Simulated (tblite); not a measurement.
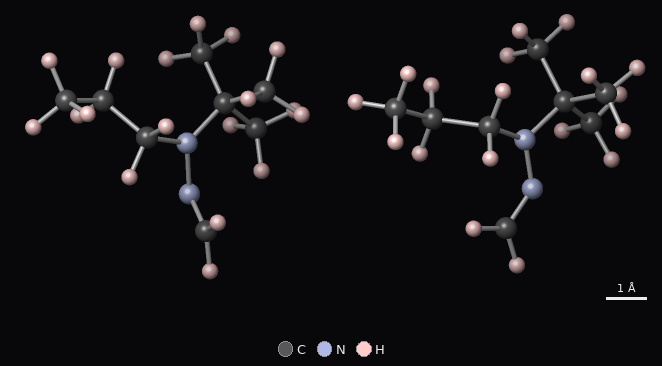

Two geometries of C$_{8}$H$_{18}$N$_{2}$, drawn at one scale. One is the start of a relaxation, the other its converged end. A ball-and-stick model, seen at a tilt.

These are results of GFN2-xTB geometry optimisation, gas phase (tblite 0.8.0), not measurements. 

### Which geometry has the lower energy?

The right one is the relaxed one. The energy falls by 1.940 eV in 178 geometry steps. The atom that moves furthest after the best rigid fit is an H atom (1.96 Å). Largest moves by element: H 1.96 Å, C 0.80 Å, N 0.44 Å. Some distances before and after: N–N 1.443 → 1.321 Å, C–H 1.137 → 1.087 Å, C–C 1.486 → 1.533 Å, C–H 1.117 → 1.085 Å. Bond angles that change, for instance: C–N–N 113.2° → 125.5°, N–N–C 115.3° → 122.2°, H–C–H 114.9° → 108.7°. Among other motions, groups turn about N–N by about 70°, C–C by about 40°, C–C by about 35°. The run took 1.7 s on 1 thread of AMD EPYC 9R45 96-Core Processor (shared host).
